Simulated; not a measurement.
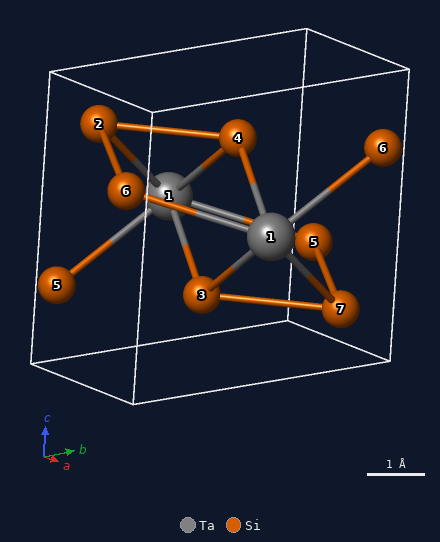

Figure 1. The structure as given in the input (ball-and-stick view of the cell of the calculation, seen slightly off an axis; atoms are numbered from 1 in the order of the input). An atom can appear more than once, as a periodic image.

**Run report: TaSi6, geometry relaxation (part 1 of 2)**

TaSi6 (P-1, 7 atoms in the cell), computed with DFT PBE, scalar-relativistic, plane waves, PAW.

The structure was made by a generator, so it may or may not be a known phase. The run did not end well. Figures and captions count atoms from 1; the log counts them from 0 in places.

Output:
```
Engine: dft, x86_64-unknown-linux-gnu
Pseudopotentials: kind: paw
Pseudopotential: Ta, paw, valence charge 13, recommended cutoff 420 eV (normal), Ta.paw
Pseudopotential: Si, paw, valence charge 4, recommended cutoff 420 eV (normal), Si.paw
Functional definition: PBE
  parameter kappa = 0.804
  parameter beta = 0.06672455060314922
  exchange = pbe_x(kappa = kappa, mu = beta*pi^2/3)
  correlation = pbe_c(beta = beta)
Crystal: 7 atoms, lattice volume = 112.892 Å³
Basis set: ecut = 420 eV, 2211 PW (Γ), exchange–correlation on 64×64×80 points (8 copies of the dense FFT grid, shifted against one another)
Bands: 26, of which v1, the nominal top of the filled ones, is band 19 counted from 1 (18 counted from 0)
Symmetry: 2 space group operations
Space group: P-1 (ITA 2), of the structure as read, at distance tolerance 4.8e-5 Å
k-points: 260 of 512
Non-local potential: Ta, projectors of the file, l = 0: 3, l = 1: 2, l = 2: 2, l = 3: 1
Non-local potential: Si, projectors of the file, l = 0: 2, l = 1: 2, l = 2: 2
PAW form: soft (Blöchl's): semilocal exchange-correlation on the pseudo side does not see the compensation charge
PAW one-centre angular grid: Ta, 590 points (default); XC on 64 Gauss nodes
PAW one-centre angular grid: Si, 110 points (default); XC on 64 Gauss nodes
Initial density: superposition of atomic densities (neutral atoms: chi_scale 0, normalization atom), corrected by the library's trained network
Initial wavefunctions: pseudopotential atomic-orbital guess
Functional: x = pbe(κ = 0.804, μ = 0.2195149727645171), c = pbe(β = 0.06672455060314922)
SCF iter   1: F=—  HF=-13745.965358 eV  |F-HF|=—  |Δ(HF+E_count)|=         —  Δρ=5.84e-3  dr2=6.72e-2  ethr=1.77e-3  ⟨swp⟩=6.5  Hψ=36651  notcnv=0
preconditioner: auto → Kerker (q_TF=auto, 2.265 Å⁻¹)  [metal: Δε(μ)=0.004 eV  Ē_g=7.403 eV  σ=0.100 eV  W_gap=0.02  n_scr=20 (ndim 8)  ℏωp=18.8 eV  f_vac=0.000  D(μ)=2.79/eV (n_scr^D=18)]
SCF iter   2: F=—  HF=-13745.956321 eV  |F-HF|=—  |Δ(HF+E_count)|=   9.04e-3  Δρ=2.67e-3  dr2=7.43e-3  ethr=1.82e-4  ⟨swp⟩=1.0  Hψ=8840  notcnv=0  defer=1
SCF iter   3: F=—  HF=-13745.955664 eV  |F-HF|=—  |Δ(HF+E_count)|=   6.57e-4  Δρ=9.37e-4  dr2=8.08e-4  ethr=2.01e-5  ⟨swp⟩=2.2  Hψ=8805  notcnv=0  defer=1
SCF iter   4: F=—  HF=-13745.955654 eV  |F-HF|=—  |Δ(HF+E_count)|=   1.05e-5  Δρ=1.21e-4  dr2=2.02e-5  ethr=2.18e-6  ⟨swp⟩=2.1  Hψ=10027  notcnv=0  defer=1
SCF iter   5: F=—  HF=-13745.955672 eV  |F-HF|=—  |Δ(HF+E_count)|=   1.86e-5  Δρ=2.92e-5  dr2=1.60e-6  ethr=5.45e-8  ⟨swp⟩=2.6  Hψ=9974  notcnv=0  defer=1
SCF iter   6: F=—  HF=-13745.955673 eV  |F-HF|=—  |Δ(HF+E_count)|=   4.39e-7  Δρ=6.95e-6  dr2=1.07e-7  ethr=4.33e-9  ⟨swp⟩=2.2  Hψ=9215  notcnv=0  defer=1
SCF iter   7: F=-13745.955673 eV  HF=-13745.955673 eV  |F-HF|=1.51e-9  |Δ(HF+E_count)|=   2.35e-8  Δρ=1.94e-6  dr2=7.80e-9  ethr=2.70e-10  ⟨swp⟩=13.3  Hψ=48774  notcnv=0
SCF 1 converged in 7 iterations: F = -13745.955673 eV  dr2 = 7.80e-9
  greatest PAW one-centre occupation: 0.999 electrons in one spin orbital (limit 2), on the Ta atom at site 0 (counted from 0), in its partial waves of l = 0
relax step   1: F+E_penalty+E_count = -13745.95567287 eV  Δ(F+E_penalty+E_count) = +0.000e0 eV  max|allowed force component| = 8.135e-2 eV/Å  Δτ_max = 0.0000 Å  P = +0.226 GPa  Ω = 112.892 Å³  (7 SCF iters, dr2 threshold 1.00e-7 eV, accepted)
Crystal: 7 atoms, lattice volume = 113.297 Å³
Initial density: handed on by an earlier stage of this run
Initial wavefunctions: those handed on with the density
iter 1 solved again at ethr=7.55e-6 eV; its pass at ethr=3.10e-3 eV (dr2=2.79e-3 eV) is discarded
SCF iter   1: F=—  HF=-13745.973769 eV  |F-HF|=—  |Δ(HF+E_count)|=         —  Δρ=1.58e-3  dr2=2.89e-3  ethr=7.55e-6  ⟨swp⟩=1.9  Hψ=39889  notcnv=0
preconditioner: auto → Kerker (q_TF=auto, 2.264 Å⁻¹)  [metal: Δε(μ)=0.001 eV  Ē_g=7.385 eV  σ=0.100 eV  W_gap=0.01  n_scr=20 (ndim 8)  ℏωp=18.8 eV  f_vac=0.000  D(μ)=2.79/eV (n_scr^D=18)]
SCF iter   2: F=—  HF=-13745.973282 eV  |F-HF|=—  |Δ(HF+E_count)|=   4.87e-4  Δρ=9.37e-4  dr2=9.88e-4  ethr=7.55e-6  ⟨swp⟩=1.0  Hψ=6760  notcnv=0
SCF iter   3: F=—  HF=-13745.973050 eV  |F-HF|=—  |Δ(HF+E_count)|=   2.32e-4  Δρ=1.01e-4  dr2=1.86e-5  ethr=2.67e-6  ⟨swp⟩=2.6  Hψ=10708  notcnv=0
SCF iter   4: F=—  HF=-13745.973070 eV  |F-HF|=—  |Δ(HF+E_count)|=   2.01e-5  Δρ=4.06e-5  dr2=1.93e-6  ethr=5.02e-8  ⟨swp⟩=2.6  Hψ=10444  notcnv=0
SCF iter   5: F=-13745.973070 eV  HF=-13745.973070 eV  |F-HF|=4.58e-9  |Δ(HF+E_count)|=   9.29e-8  Δρ=8.81e-6  dr2=1.02e-7  ethr=1.89e-9  ⟨swp⟩=11.1  Hψ=51480  notcnv=0
SCF 2 converged in 5 iterations: F = -13745.973070 eV  dr2 = 1.02e-7
relax step   2: F+E_penalty+E_count = -13745.97307022 eV  Δ(F+E_penalty+E_count) = -1.740e-2 eV  max|allowed force component| = 7.241e-2 eV/Å  Δτ_max = 0.0180 Å  P = +0.028 GPa  Ω = 113.297 Å³  energy of the carried Pulay correction = -7.692e-5 eV  (5 SCF iters, dr2 threshold 7.00e-7 eV, accepted)
Crystal: 7 atoms, lattice volume = 113.522 Å³
Basis set: ecut = 420 eV, 2229 PW (Γ), exchange–correlation on 64×64×80 points (8 copies of the dense FFT grid, shifted against one another)
iter 1 solved again at ethr=7.42e-6 eV; its pass at ethr=3.10e-3 eV (dr2=2.74e-3 eV) is discarded
SCF iter   1: F=—  HF=-13745.981222 eV  |F-HF|=—  |Δ(HF+E_count)|=         —  Δρ=1.38e-3  dr2=2.82e-3  ethr=7.42e-6  ⟨swp⟩=1.7  Hψ=38811  notcnv=0
preconditioner: auto → Kerker (q_TF=auto, 2.263 Å⁻¹)  [metal: Δε(μ)=0.001 eV  Ē_g=7.383 eV  σ=0.100 eV  W_gap=0.01  n_scr=20 (ndim 8)  ℏωp=18.8 eV  f_vac=0.000  D(μ)=2.69/eV (n_scr^D=18)]
SCF iter   2: F=—  HF=-13745.980830 eV  |F-HF|=—  |Δ(HF+E_count)|=   3.92e-4  Δρ=8.17e-4  dr2=8.52e-4  ethr=7.42e-6  ⟨swp⟩=1.0  Hψ=6760  notcnv=0
SCF iter   3: F=—  HF=-13745.980672 eV  |F-HF|=—  |Δ(HF+E_count)|=   1.58e-4  Δρ=1.76e-4  dr2=8.19e-5  ethr=2.30e-6  ⟨swp⟩=2.5  Hψ=10548  notcnv=0
SCF iter   4: F=—  HF=-13745.980676 eV  |F-HF|=—  |Δ(HF+E_count)|=   3.88e-6  Δρ=4.65e-5  dr2=2.11e-6  ethr=2.21e-7  ⟨swp⟩=2.3  Hψ=9055  notcnv=0
SCF iter   5: F=-13745.980676 eV  HF=-13745.980676 eV  |F-HF|=6.92e-9  |Δ(HF+E_count)|=   9.21e-8  Δρ=7.42e-6  dr2=6.87e-8  ethr=1.89e-9  ⟨swp⟩=11.2  Hψ=53518  notcnv=0
SCF 3 converged in 5 iterations: F = -13745.980676 eV  dr2 = 6.87e-8
relax step   3: F+E_penalty+E_count = -13745.98067638 eV  Δ(F+E_penalty+E_count) = -7.606e-3 eV  max|allowed force component| = 8.703e-2 eV/Å  Δτ_max = 0.0205 Å  P = +0.002 GPa  Ω = 113.522 Å³  energy of the carried Pulay correction = -1.196e-4 eV  (5 SCF iters, dr2 threshold 7.00e-7 eV, accepted)
Crystal: 7 atoms, lattice volume = 113.834 Å³
iter 1 solved again at ethr=9.42e-5 eV; its pass at ethr=3.10e-3 eV (dr2=3.48e-2 eV) is discarded
SCF iter   1: F=—  HF=-13746.004356 eV  |F-HF|=—  |Δ(HF+E_count)|=         —  Δρ=4.36e-3  dr2=3.42e-2  ethr=9.42e-5  ⟨swp⟩=1.0  Hψ=40429  notcnv=0
preconditioner: auto → Kerker (q_TF=auto, 2.262 Å⁻¹)  [metal: Δε(μ)=0.002 eV  Ē_g=7.396 eV  σ=0.100 eV  W_gap=0.01  n_scr=20 (ndim 8)  ℏωp=18.7 eV  f_vac=0.000  D(μ)=2.47/eV (n_scr^D=18)]
SCF iter   2: F=—  HF=-13746.000017 eV  |F-HF|=—  |Δ(HF+E_count)|=   4.34e-3  Δρ=2.56e-3  dr2=9.85e-3  ethr=9.24e-5  ⟨swp⟩=1.0  Hψ=6761  notcnv=0
SCF iter   3: F=—  HF=-13745.998485 eV  |F-HF|=—  |Δ(HF+E_count)|=   1.53e-3  Δρ=6.66e-4  dr2=1.17e-3  ethr=2.66e-5  ⟨swp⟩=2.6  Hψ=10234  notcnv=0
SCF iter   4: F=—  HF=-13745.998341 eV  |F-HF|=—  |Δ(HF+E_count)|=   1.44e-4  Δρ=1.78e-4  dr2=3.81e-5  ethr=3.16e-6  ⟨swp⟩=2.4  Hψ=8621  notcnv=0
SCF iter   5: F=—  HF=-13745.998334 eV  |F-HF|=—  |Δ(HF+E_count)|=   6.92e-6  Δρ=3.03e-5  dr2=9.61e-7  ethr=1.03e-7  ⟨swp⟩=2.5  Hψ=11187  notcnv=0
SCF iter   6: F=-13745.998335 eV  HF=-13745.998335 eV  |F-HF|=1.18e-9  |Δ(HF+E_count)|=   2.36e-7  Δρ=6.07e-6  dr2=5.93e-8  ethr=1.28e-9  ⟨swp⟩=11.3  Hψ=53116  notcnv=0
SCF 4 converged in 6 iterations: F = -13745.998335 eV  dr2 = 5.93e-8
relax step   4: F+E_penalty+E_count = -13745.99833454 eV  Δ(F+E_penalty+E_count) = -1.766e-2 eV  max|allowed force component| = 9.265e-2 eV/Å  Δτ_max = 0.1125 Å  P = +0.486 GPa  Ω = 113.834 Å³  energy of the carried Pulay correction = -1.785e-4 eV  (6 SCF iters, dr2 threshold 4.73e-7 eV, accepted)
Crystal: 7 atoms, lattice volume = 115.542 Å³
Basis set: ecut = 420 eV, 2271 PW (Γ), exchange–correlation on 64×64×80 points (8 copies of the dense FFT grid, shifted against one another)
iter 1 solved again at ethr=2.15e-4 eV; its pass at ethr=3.10e-3 eV (dr2=7.94e-2 eV) is discarded
SCF iter   1: F=—  HF=-13745.977014 eV  |F-HF|=—  |Δ(HF+E_count)|=         —  Δρ=7.01e-3  dr2=7.96e-2  ethr=2.15e-4  ⟨swp⟩=1.0  Hψ=46863  notcnv=0
preconditioner: auto → Kerker (q_TF=auto, 2.257 Å⁻¹)  [metal: Δε(μ)=0.003 eV  Ē_g=7.394 eV  σ=0.100 eV  W_gap=0.02  n_scr=22 (ndim 8)  ℏωp=18.6 eV  f_vac=0.000  D(μ)=2.79/eV (n_scr^D=18)]
SCF iter   2: F=—  HF=-13745.965676 eV  |F-HF|=—  |Δ(HF+E_count)|=   1.13e-2  Δρ=4.21e-3  dr2=2.83e-2  ethr=2.15e-4  ⟨swp⟩=1.0  Hψ=6760  notcnv=0
SCF iter   3: F=—  HF=-13745.960909 eV  |F-HF|=—  |Δ(HF+E_count)|=   4.77e-3  Δρ=5.43e-4  dr2=5.38e-4  ethr=7.64e-5  ⟨swp⟩=2.3  Hψ=9919  notcnv=0
SCF iter   4: F=—  HF=-13745.960936 eV  |F-HF|=—  |Δ(HF+E_count)|=   2.68e-5  Δρ=2.37e-4  dr2=1.32e-4  ethr=1.45e-6  ⟨swp⟩=2.3  Hψ=10507  notcnv=0
SCF iter   5: F=—  HF=-13745.960927 eV  |F-HF|=—  |Δ(HF+E_count)|=   9.19e-6  Δρ=6.38e-5  dr2=1.15e-5  ethr=3.57e-7  ⟨swp⟩=2.6  Hψ=10502  notcnv=0
SCF iter   6: F=-13745.960927 eV  HF=-13745.960927 eV  |F-HF|=9.11e-9  |Δ(HF+E_count)|=   4.39e-8  Δρ=1.80e-5  dr2=5.54e-7  ethr=1.89e-9  ⟨swp⟩=10.3  Hψ=56263  notcnv=0
SCF 5 converged in 6 iterations: F = -13745.960927 eV  dr2 = 5.54e-7
relax step   5: F+E_penalty+E_count = -13745.96092665 eV  Δ(F+E_penalty+E_count) = +3.741e-2 eV  max|allowed force component| = 4.939e-1 eV/Å  Δτ_max = 0.1851 Å  P = +1.031 GPa  Ω = 115.542 Å³  energy of the carried Pulay correction = -4.986e-4 eV  (6 SCF iters, dr2 threshold 7.00e-7 eV, rejected (line search))
Crystal: 7 atoms, lattice volume = 115.346 Å³
Basis set: ecut = 420 eV, 2245 PW (Γ), exchange–correlation on 64×64×80 points (8 copies of the dense FFT grid, shifted against one another)
iter 1 solved again at ethr=1.62e-4 eV; its pass at ethr=3.10e-3 eV (dr2=5.98e-2 eV) is discarded
SCF iter   1: F=—  HF=-13746.027081 eV  |F-HF|=—  |Δ(HF+E_count)|=         —  Δρ=5.48e-3  dr2=5.99e-2  ethr=1.62e-4  ⟨swp⟩=1.0  Hψ=45468  notcnv=0
preconditioner: auto → Kerker (q_TF=auto, 2.257 Å⁻¹)  [metal: Δε(μ)=0.009 eV  Ē_g=7.378 eV  σ=0.100 eV  W_gap=0.05  n_scr=20 (ndim 8)  ℏωp=18.6 eV  f_vac=0.000  D(μ)=2.69/eV (n_scr^D=18)]
SCF iter   2: F=—  HF=-13746.018905 eV  |F-HF|=—  |Δ(HF+E_count)|=   8.18e-3  Δρ=3.16e-3  dr2=1.52e-2  ethr=1.62e-4  ⟨swp⟩=1.0  Hψ=6760  notcnv=0
SCF iter   3: F=—  HF=-13746.016293 eV  |F-HF|=—  |Δ(HF+E_count)|=   2.61e-3  Δρ=8.05e-4  dr2=1.66e-3  ethr=4.11e-5  ⟨swp⟩=2.7  Hψ=10401  notcnv=0
SCF iter   4: F=—  HF=-13746.016088 eV  |F-HF|=—  |Δ(HF+E_count)|=   2.05e-4  Δρ=2.00e-4  dr2=4.58e-5  ethr=4.49e-6  ⟨swp⟩=2.3  Hψ=8624  notcnv=0
SCF iter   5: F=—  HF=-13746.016064 eV  |F-HF|=—  |Δ(HF+E_count)|=   2.38e-5  Δρ=3.47e-5  dr2=2.40e-6  ethr=1.24e-7  ⟨swp⟩=2.6  Hψ=11750  notcnv=0
SCF iter   6: F=—  HF=-13746.016065 eV  |F-HF|=—  |Δ(HF+E_count)|=   3.83e-7  Δρ=8.01e-6  dr2=1.02e-7  ethr=6.47e-9  ⟨swp⟩=2.6  Hψ=9957  notcnv=0
SCF iter   7: F=—  HF=-13746.016065 eV  |F-HF|=—  |Δ(HF+E_count)|=   2.04e-8  Δρ=1.25e-6  dr2=2.87e-9  ethr=2.76e-10  ⟨swp⟩=2.3  Hψ=10172  notcnv=0
SCF iter   8: F=—  HF=-13746.016065 eV  |F-HF|=—  |Δ(HF+E_count)|=   1.00e-9  Δρ=2.51e-7  dr2=7.55e-11  ethr=7.76e-12  ⟨swp⟩=2.1  Hψ=10091  notcnv=0
SCF iter   9: F=-13746.016065 eV  HF=-13746.016065 eV  |F-HF|=9.09e-12  |Δ(HF+E_count)|=  6.91e-11  Δρ=4.02e-8  dr2=2.37e-12  ethr=1.00e-12  ⟨swp⟩=6.9  Hψ=33032  notcnv=0
SCF 6 converged in 9 iterations: F = -13746.016065 eV  dr2 = 2.37e-12
```

Timing: the PBE cell relaxation behind this (7 atoms in its input) was stopped at its time limit after 5.1 min of wall time on one thread of Intel Xeon Platinum 8259CL (Skylake/Cascade Lake), with a peak memory of 0.88 GiB. The command was `dft run input.yaml --threads 1 --pin off --max-ram 2560MiB --backend cpu --events-out ev --progress --plain --runs-dir out`. The host was shared, and the program was a development build.
